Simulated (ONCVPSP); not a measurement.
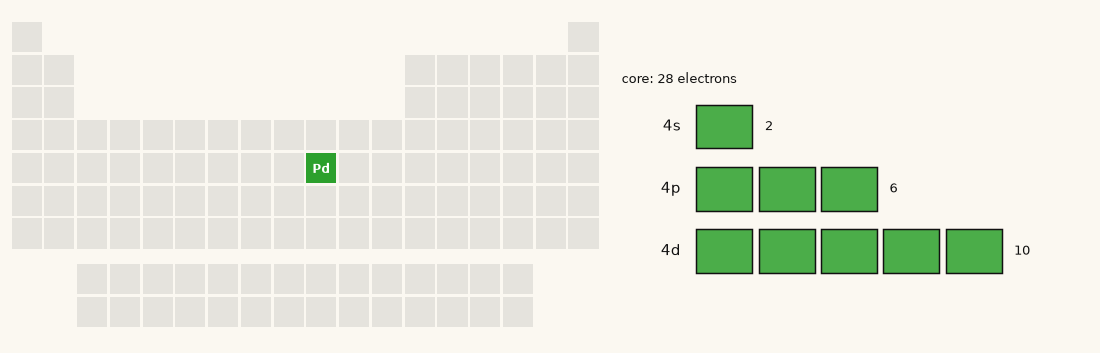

**Figure 1.** Left, the place of palladium in the periodic table; right, the valence shells of the reference configuration: a box for each of the 2l + 1 orbitals, shaded by the share of the shell that is filled, with the electron count at the right. The shells are those of the unaltered input.

# Pseudopotential generation for Pd

Palladium (Pd, Z = 46), core [Ar] 3d10, reference valence 4s2 4p6 4d10, valence charge 18. (This line and the method describe the unaltered input from which the odd one was made.) Level asked for: ONCV potential, LDA (Perdew-Zunger), fully relativistic, made with ONCVPSP 4.0.1.

### Input file
```
# ATOM AND REFERENCE CONFIGURATION
# atsym  z   nc   nv     iexc    psfile
  Pd 46.00    6    3        3      upf
#
#   n    l    f
    1    0    2.00
    2    0    2.00
    2    1    6.00
    3    0    2.00
    3    1    6.00
    3    2   10.00
    4    0    2.00
    4    1    6.00
    4    2   10.00
#
# PSEUDOPOTENTIAL AND OPTIMIZATION
# lmax
    2
#
#   l,   rc,      ep,       ncon, nbas, qcut
    0    1.05    0.00    4    7    5.50
    1    1.20    0.00    5    9    7.10
    2    1.50    0.00    4    9   12.10
#
# LOCAL POTENTIAL
# lloc, lpopt,  rc(5),   dvloc0
    4    5    0.90    4.00
#
# VANDERBILT-KLEINMAN-BYLANDER PROJECTORs
# l, nproj, debl
    0    2    3.40
    1    2    3.10
    2    3    4.00
#
# MODEL CORE CHARGE
# icmod, fcfact, rcfact
    0    0.00    0.00
#
# LOG DERIVATIVE ANALYSIS
# epsh1, epsh2, depsh
    5.00   -5.00    0.04
#
# OUTPUT GRID
# rlmax, drl
    6.00    0.01
#
# TEST CONFIGURATIONS
# ncnf
    4
# nvcnf
#   n    l    f
    3
    4    0    2.00
    4    1    6.00
    4    2    9.00
#
    3
    4    0    2.00
    4    1    6.00
    4    2    8.00
#
    3
    4    0    2.00
    4    1    6.00
    4    2    7.00
#
    3
    4    0    1.00
    4    1    6.00
    4    2   10.00
#
```

Launched with:
```bash
oncvpspr.x < Pd.dat > Pd.out
```

### Output (extracts)
```
ONCVPSP  (Optimized Norm-Conservinng Vanderbilt PSeudopotential)
relativistic version 4.0.1

ONCVPSP  (Optimized Norm-Conservinng Vanderbilt PSeudopotential)
relativistic version 4.0.1 03/01/2019

While it is not required under the terms of the GNU GPL, it is
suggested that you cite D. R. Hamann, Phys. Rev. B 88, 085117 (2013)
in any publication utilizing these pseudopotentials.

test_data: must have epsh2 > epsh1
ERROR: test_data found   1 ERROR; stopping
```

### Outcome

| quantity | value |
| --- | --- |
| outcome | refused by the program |
| hardware | 1 CPU thread, shared host |

### Diagnosis

One thing in this input was made wrong on purpose: epsh1 and epsh2 swapped. The generator stopped with the message “test_data: must have epsh2 > epsh1”.

The ONCVPSP run behind this lasted 0.01 s of wall time on one thread (processor not recorded).
